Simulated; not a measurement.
# I(V) of Au(111) / 4.5 Å vacuum / Re(0001), part 2 of 2

Wanted: I(V), the biased transmission and the potential profile of Au(111) / 4.5 Å vacuum / Re(0001).

unnamed code; plane-wave DFT, LDA, PAW files; density and current solved under bias between two reservoirs (Landauer), atoms on ideal sites; PAW set soft_1 (the session's first sound run).

So far: The structure; Current against voltage.

**2. Current against voltage (continued)**

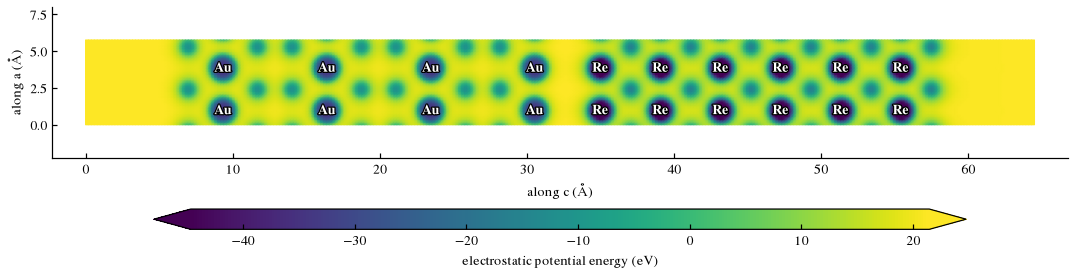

Electrostatic potential energy in the ca plane at fractional y = 0.667, with atoms of Au and Re within 0.2 Å of it. With pseudopotentials it is smooth inside the atoms' cores, unlike the true potential.

The biased cycles converged, and the potential of a lead differs from one period to the next by at most 90 meV, more than the few hundredths of an eV wanted.

By hand: at 1.6 V the transmission averages 0.119 per spin between −V/2 and V/2, so I ≈ G0 T V = 7.748×10⁻⁵ S × 0.119 × 1.6 V = 1.5e-5 A, against 1.5e-5 A from the program's sum.

**3. Differences of the sweep**

This step: plane-wave DFT, LDA, PAW files; density and current solved under bias between two reservoirs (Landauer), differences of the sweep; PAW set soft_1.

The dI/dV by differences by bias:

```tsv
bias (V)	dI/dV by differences (G0 a cell)
-1.200	0.117
-0.400	0.106
0.400	0.101
1.200	0.138
```

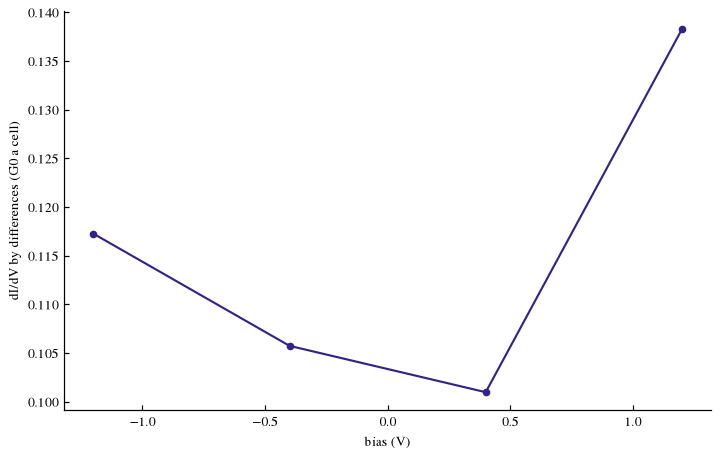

dI/dV by differences, plotted against bias.

Rectification, by row:

```tsv
|V| (V)	I(+V) / |I(-V)|
0.8	0.955
1.6	1.073
```

**4. The same junction, with changed settings: output.current_voltage.de = 0.035**

The run is repeated with changed settings as a check of sensitivity.

This step: plane-wave DFT, LDA, PAW files; density and current solved under bias between two reservoirs (Landauer), atoms on ideal sites; changed: output.current_voltage.de = 0.035; PAW set soft_1.

Input file input.yaml:

```yaml
crystal:
  lattice:
    - [2.8837582304, 0.0, 0.0]
    - [-1.4418791152, 2.4974078859, 0.0]
    - [0.0, 0.0, 64.5194799194]
  atoms:
    - { symbol: Au, position: [0.0, 0.0, 0.1084943649] }
    - { symbol: Au, position: [0.3333333333, 0.6666666667, 0.1449884399] }
    - { symbol: Au, position: [0.6666666667, 0.3333333333, 0.1814825148] }
    - { symbol: Au, position: [0.0, 0.0, 0.2179765898] }
    - { symbol: Au, position: [0.3333333333, 0.6666666667, 0.2544706647] }
    - { symbol: Au, position: [0.6666666667, 0.3333333333, 0.2909647396] }
    - { symbol: Au, position: [0.0, 0.0, 0.3274588146] }
    - { symbol: Au, position: [0.3333333333, 0.6666666667, 0.3639528895] }
    - { symbol: Au, position: [0.6666666667, 0.3333333333, 0.4004469645] }
    - { symbol: Au, position: [0.0, 0.0, 0.4369410394] }
    - { symbol: Au, position: [0.3333333333, 0.6666666667, 0.4734351143] }
    - { symbol: Re, position: [0.3333333333, 0.6666666667, 0.5431814918] }
    - { symbol: Re, position: [0.6666666667, 0.3333333333, 0.574847323] }
    - { symbol: Re, position: [0.3333333333, 0.6666666667, 0.6065131542] }
    - { symbol: Re, position: [0.6666666667, 0.3333333333, 0.6381789854] }
    - { symbol: Re, position: [0.3333333333, 0.6666666667, 0.6698448166] }
    - { symbol: Re, position: [0.6666666667, 0.3333333333, 0.7015106478] }
    - { symbol: Re, position: [0.3333333333, 0.6666666667, 0.733176479] }
    - { symbol: Re, position: [0.6666666667, 0.3333333333, 0.7648423102] }
    - { symbol: Re, position: [0.3333333333, 0.6666666667, 0.7965081414] }
    - { symbol: Re, position: [0.6666666667, 0.3333333333, 0.8281739727] }
    - { symbol: Re, position: [0.3333333333, 0.6666666667, 0.8598398039] }
    - { symbol: Re, position: [0.6666666667, 0.3333333333, 0.8915056351] }
kpoints:
  mp_grid: { grid: [8, 8, 1] }
hamiltonian:
  xc: lda
  pseudopotentials: { kind: paw, paw: { folder: soft_1 }, xc_functional: pbe }
scf:
  occupations: { method: fermi_dirac, width: 0.1 }
  max_iter: 80
output:
  current_voltage:
    leads: [[4, 5], [16, 18]]
    bias: [0.8, -0.8, 1.6, -1.6]
    kmesh: [18, 18]
    de: 0.035
    electrode_ends: [10, 11]
  write_potential: true
  write_density: true
  volumetric_format: npy
```

Launch:

```console
dft run input.yaml --threads 4 --pin off --max-ram 15360MiB --backend cpu --events-out ev --progress --plain --runs-dir out
```

Numbers of over 12 decimals in the logs are rounded to 6 here.

Output:

```text
[...]
Crystal: 23 atoms, lattice volume = 464.664 Å³
Basis set: ecut = 420 eV, 9083 PW (Γ)
Bands: 234, of which v1, the nominal top of the filled ones, is band 195 counted from 1 (194 counted from 0)
Symmetry: 6 space group operations
[...]
k-points: 10 of 64 (time reversal used)
[...]
SCF iter   1: F=—  HF=-268857.900885 eV  |F-HF|=—  |Δ(HF+E_count)|=         —  Δρ=1.46e-1  dr2=2.18e4  ethr=3.10e-3  ⟨swp⟩=6.9  Hψ=8820  notcnv=0  defer=18
[...]
SCF iter  13: F=-268826.973564 eV  HF=-268826.973564 eV  |F-HF|=2.91e-8  |Δ(HF+E_count)|=   7.70e-8  Δρ=2.07e-6  dr2=4.14e-8  ethr=2.57e-11  ⟨swp⟩=12.8  Hψ=8452  notcnv=0
SCF 1 converged in 13 iterations: F = -268826.973564 eV  dr2 = 4.14e-8
[...]
bias +0 V, iteration  1: dr2 1.31e-1 eV, mean Fermi level 16.0518 eV
bias +0 V, iteration  2: dr2 1.77e-3 eV, mean Fermi level 16.0487 eV
bias +0 V, iteration  3: dr2 6.54e-4 eV, mean Fermi level 16.0527 eV
bias +0 V, iteration  4: dr2 1.05e-4 eV, mean Fermi level 16.0523 eV
bias +0 V, iteration  5: dr2 1.06e-5 eV, mean Fermi level 16.0522 eV
bias +0 V, iteration  6: dr2 1.01e-6 eV, mean Fermi level 16.0521 eV
bias +0 V, iteration  7: dr2 1.10e-7 eV, mean Fermi level 16.0521 eV
bias +0 V, iteration  8: dr2 6.01e-9 eV, mean Fermi level 16.0521 eV
bias +0.8 V, iteration  1: dr2 4.09e2 eV, mean Fermi level 16.2855 eV
bias +0.8 V, iteration  2: dr2 1.31e2 eV, mean Fermi level 16.1422 eV
bias +0.8 V, iteration  3: dr2 5.12e-1 eV, mean Fermi level 16.0445 eV
bias +0.8 V, iteration  4: dr2 7.11e-2 eV, mean Fermi level 16.0453 eV
bias +0.8 V, iteration  5: dr2 8.79e-3 eV, mean Fermi level 16.0461 eV
bias +0.8 V, iteration  6: dr2 7.44e-4 eV, mean Fermi level 16.0465 eV
bias +0.8 V, iteration  7: dr2 1.82e-3 eV, mean Fermi level 16.0465 eV
bias +0.8 V, iteration  8: dr2 6.15e-5 eV, mean Fermi level 16.0465 eV
bias +0.8 V, iteration  9: dr2 1.88e-5 eV, mean Fermi level 16.0466 eV
bias +0.8 V, iteration 10: dr2 1.16e-6 eV, mean Fermi level 16.0466 eV
bias +0.8 V, iteration 11: dr2 1.36e-7 eV, mean Fermi level 16.0466 eV
bias +0.8 V, iteration 12: dr2 1.03e-8 eV, mean Fermi level 16.0466 eV
bias -0.8 V, iteration  1: dr2 9.37e-2 eV, mean Fermi level 16.0528 eV
bias -0.8 V, iteration  2: dr2 1.76e-2 eV, mean Fermi level 16.0513 eV
bias -0.8 V, iteration  3: dr2 3.71e-3 eV, mean Fermi level 16.0503 eV
bias -0.8 V, iteration  4: dr2 1.99e-4 eV, mean Fermi level 16.0500 eV
bias -0.8 V, iteration  5: dr2 4.14e-5 eV, mean Fermi level 16.0502 eV
bias -0.8 V, iteration  6: dr2 1.04e-5 eV, mean Fermi level 16.0501 eV
bias -0.8 V, iteration  7: dr2 7.85e-8 eV, mean Fermi level 16.0501 eV
bias +1.6 V, iteration  1: dr2 2.27e0 eV, mean Fermi level 16.0411 eV
bias +1.6 V, iteration  2: dr2 8.88e-2 eV, mean Fermi level 16.0407 eV
bias +1.6 V, iteration  3: dr2 2.53e-2 eV, mean Fermi level 16.0378 eV
bias +1.6 V, iteration  4: dr2 7.85e-3 eV, mean Fermi level 16.0397 eV
bias +1.6 V, iteration  5: dr2 1.24e-3 eV, mean Fermi level 16.0390 eV
bias +1.6 V, iteration  6: dr2 4.51e-4 eV, mean Fermi level 16.0388 eV
bias +1.6 V, iteration  7: dr2 6.23e-5 eV, mean Fermi level 16.0389 eV
bias +1.6 V, iteration  8: dr2 3.30e-6 eV, mean Fermi level 16.0388 eV
bias +1.6 V, iteration  9: dr2 6.33e-7 eV, mean Fermi level 16.0388 eV
bias +1.6 V, iteration 10: dr2 1.32e-7 eV, mean Fermi level 16.0388 eV
bias +1.6 V, iteration 11: dr2 1.17e-8 eV, mean Fermi level 16.0388 eV
bias -1.6 V, iteration  1: dr2 5.11e-1 eV, mean Fermi level 16.0586 eV
bias -1.6 V, iteration  2: dr2 1.62e-1 eV, mean Fermi level 16.0520 eV
bias -1.6 V, iteration  3: dr2 2.27e-2 eV, mean Fermi level 16.0480 eV
bias -1.6 V, iteration  4: dr2 1.30e-2 eV, mean Fermi level 16.0494 eV
bias -1.6 V, iteration  5: dr2 8.99e-4 eV, mean Fermi level 16.0484 eV
bias -1.6 V, iteration  6: dr2 8.09e-5 eV, mean Fermi level 16.0479 eV
bias -1.6 V, iteration  7: dr2 1.03e-5 eV, mean Fermi level 16.0480 eV
bias -1.6 V, iteration  8: dr2 7.28e-6 eV, mean Fermi level 16.0481 eV
bias -1.6 V, iteration  9: dr2 1.46e-7 eV, mean Fermi level 16.0481 eV
bias -1.6 V, iteration 10: dr2 2.89e-8 eV, mean Fermi level 16.0481 eV
transmission: 137 of 1369 steps passed
transmission: 274 of 1369 steps passed
[...]
transmission: 1480 of 1480 steps passed
[...]
SCF converged after 13 iterations
Free energy (F): -268826.973564 eV
[...]
Internal energy: -268826.344335 eV  (E = F + TS)
E sigma→0 (E₀):  -268826.658950 eV
Entropy (-TS):   -0.629230 eV (-27.358 meV/atom)
Fermi energy:    16.045835 eV
[...]
--- Band table (eV; the first three rows and the last of 10) ---
  k-point 0: bands = [... 191 lower, 14.7737, 14.7737, 15.0268, 15.0436, 15.0436, 15.1644, 15.1909, 15.1909, ... 35 higher]
  k-point 1: bands = [... 191 lower, 14.8118, 14.8703, 14.8990, 14.9157, 14.9495, 15.1866, 15.2109, 15.5020, ... 35 higher]
  k-point 2: bands = [... 191 lower, 15.1613, 15.1836, 15.3282, 15.4203, 15.5542, 15.6545, 15.8995, 15.9269, ... 35 higher]
  k-point 9: bands = [... 191 lower, 17.7208, 17.9148, 17.9258, 18.0877, 18.1230, 18.1663, 18.2173, 18.3762, ... 35 higher]
--- Current–voltage curve ---
[...]
electrodes : end at 30.55 and 35.05 Å
  density    : 258 bands, filled at a thermal energy of 1.000e-1 eV; current at 300 K
[...]
-0.8    -6.5571e-6          -7.1039e-6           -6.5597e-6       8.8471e-9     -0.737          -1.14e-2           52.5   7
[...]
-1.6    -1.3826e-5          -1.3465e-5           -1.3819e-5       6.4055e-9     -1.477          -2.02e-2           80.3   10
  At 0 V the conductance is 6.3542e-6 S, 8.8229e13 S/m².
```

The job ended after 18 min (4 threads of Arm Neoverse V1, shared host; peak memory 2.9 GiB; 57 min of CPU time).

This step gave:

```
current at 0.8 V                          : 6.25e-6 A
current at -0.8 V                         : -6.56e-6 A
I/V at the lowest positive bias, per cell : 0.1008 G₀
```

Cell area 7.202 Å². Current through one cell, I against bias:

```tsv
bias (V)	current through one cell, I (μA)
-1.60	-13.8
-0.80	-6.56
0.00	0
0.80	6.25
1.60	14.8
```

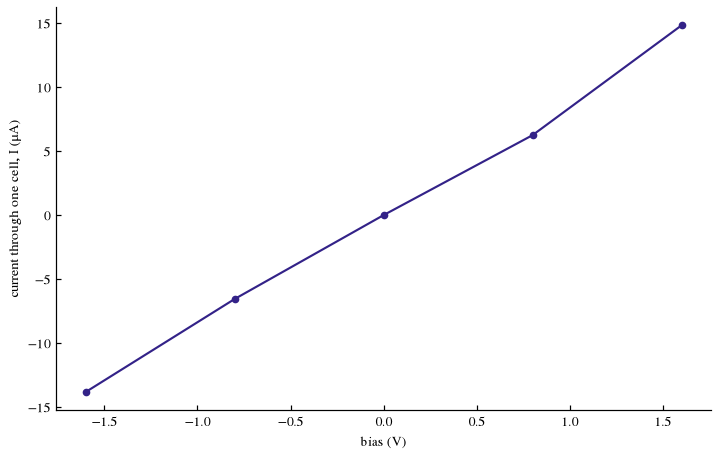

Current through one cell, I against bias.

Curves for up to five of the biases; the window between the two Fermi levels is ±V/2. The transmission per spin, zone mean by energy, zero at the mean Fermi level; read off at these points:

```tsv
energy (eV)	0 V	0.8 V	-0.8 V	1.6 V	-1.6 V
-1.00	-	-	-	0.0973	0.0799
-0.80	-	-	-	0.0691	0.100
-0.60	-	0.114	0.140	0.0409	0.122
-0.46	-	0.0758	0.174	0.0529	0.134
-0.40	-	0.0716	0.161	0.0515	0.107
-0.20	0.114	0.0543	0.133	0.0958	0.164
0.00	0.0936	0.0842	0.100	0.152	0.139
0.10	0.0691	0.102	0.127	0.161	0.118
0.20	0.0637	0.132	0.0788	0.166	0.112
0.24	0.0816	0.165	0.0693	0.164	0.101
0.40	-	0.160	0.0627	0.137	0.0927
0.49	-	0.148	0.0725	0.200	0.0958
0.60	-	0.161	0.0638	0.166	0.0521
0.80	-	-	-	0.160	0.0822
0.88	-	-	-	0.181	0.0704
1.00	-	-	-	0.150	0.0976
```

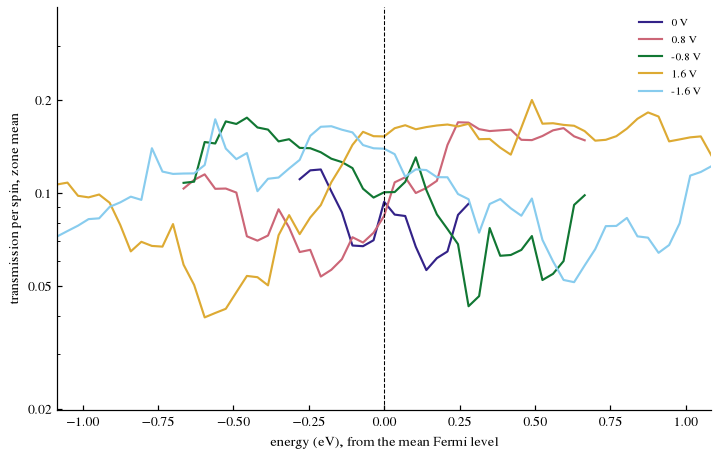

Transmission per spin, zone mean, plotted against energy.

The open channels of the leads at 0 V, zone mean by energy, zero at the Fermi level:

```tsv
energy (eV)	channels left	channels right
-0.280	0.769	1.49
-0.245	0.806	1.72
-0.210	0.806	1.68
-0.175	0.806	1.68
-0.140	0.806	1.66
-0.105	0.806	1.55
-0.070	0.806	1.51
-0.035	0.806	1.47
0.000	0.806	1.54
0.035	0.806	1.65
0.070	0.806	1.61
0.105	0.806	1.54
0.140	0.806	1.54
0.175	0.806	1.37
0.210	0.806	1.37
0.245	0.806	1.37
0.280	0.787	1.47
```

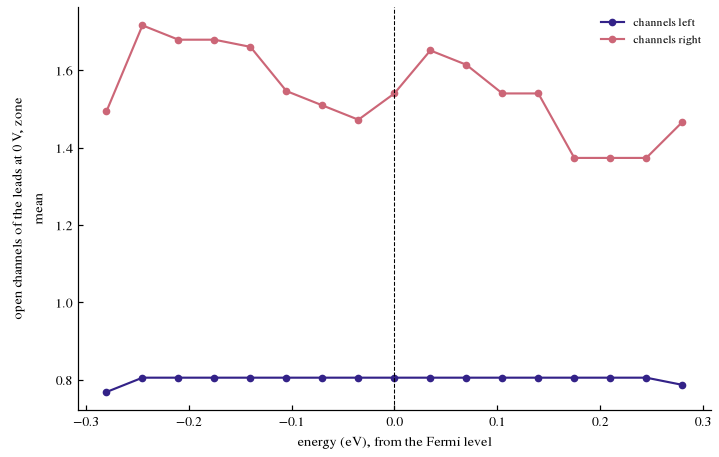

Open channels of the leads at 0 V, zone mean, plotted against energy.

Hartree potential energy less that at 0 V, planar mean against z:

```tsv
z (Å)	0.8 V (eV)	-0.8 V (eV)	1.6 V (eV)	-1.6 V (eV)
0	-0.0208	0.0127	-0.0443	0.0283
10	0.391	-0.393	0.779	-0.789
20	0.357	-0.359	0.708	-0.722
30	0.336	-0.330	0.674	-0.619
40	-0.365	0.371	-0.754	0.735
50	-0.402	0.393	-0.807	0.787
60	-0.353	0.345	-0.709	0.691
```

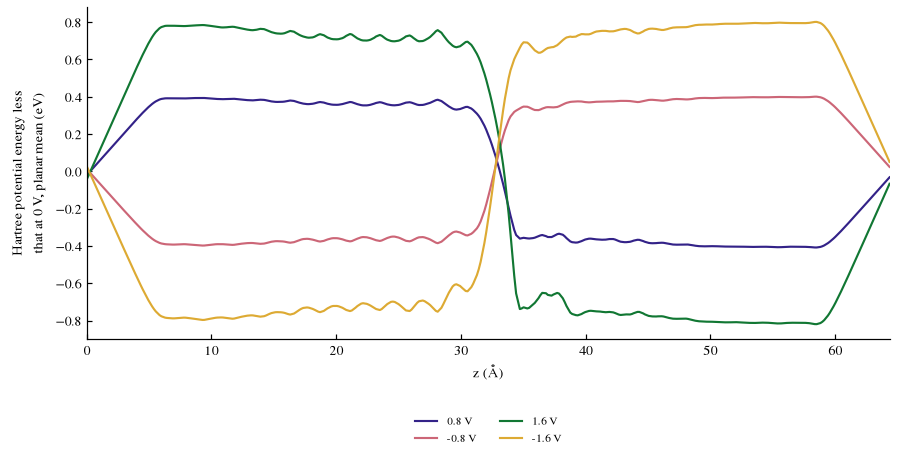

Hartree potential energy less that at 0 V, planar mean against z.

The conductance at 0 V is unchanged within 0.05 %.

**5. Results**

| Quantity | Value |
| --- | --- |
| conductance at 0 V | 8.8e13 S/m² |
| current density at -1.6 V | -1.92e14 A/m² |
| current density at -0.8 V | -9.10e13 A/m² |
| current density at 0.8 V | 8.69e13 A/m² |
| current density at 1.6 V | 2.06e14 A/m² |
| voltage drop at 1.6 V | 1.47 V |

What this shows: The junction passes 2.1e14 A/m² at 1.6 V and has a conductance of 8.8e13 S/m² at 0 V. With 0.082 G0 per surface cell the junction lies between tunnelling and contact. 92.1 % of the bias falls between the cuts in the two leads at 1.6 V, the rest at the reservoirs. From 0.8 to 1.6 V in size, I/V changes by a factor of 1.2 on the positive branch (superlinear) and 1.1 on the negative one (near linear). At ±1.6 V the two directions differ by 7.3 % (7.1 % on the half mesh), too little to show a rectification. The leads' potential fails to repeat by up to 90 meV, more than the few hundredths of an eV wanted. On every other k-point the current differs by up to 8.4 % (at -0.8 V), a sign, though no proof, that the mesh serves. Spin-orbit coupling is left out, which matters for Au and Re. Re(0001) is stretched by 4.5 % in plane to fit Au(111), at its own atomic volume.

[Logs are printed without paths, hosts, clocks, repeated set-up lines and the standing remarks that a program may print on its own settings, such as how far it seeks lower states.]

[Hosts, paths, dates, database ids (printed as entryN), source tags and the programs' standing remarks are cut or masked in the printed files.]
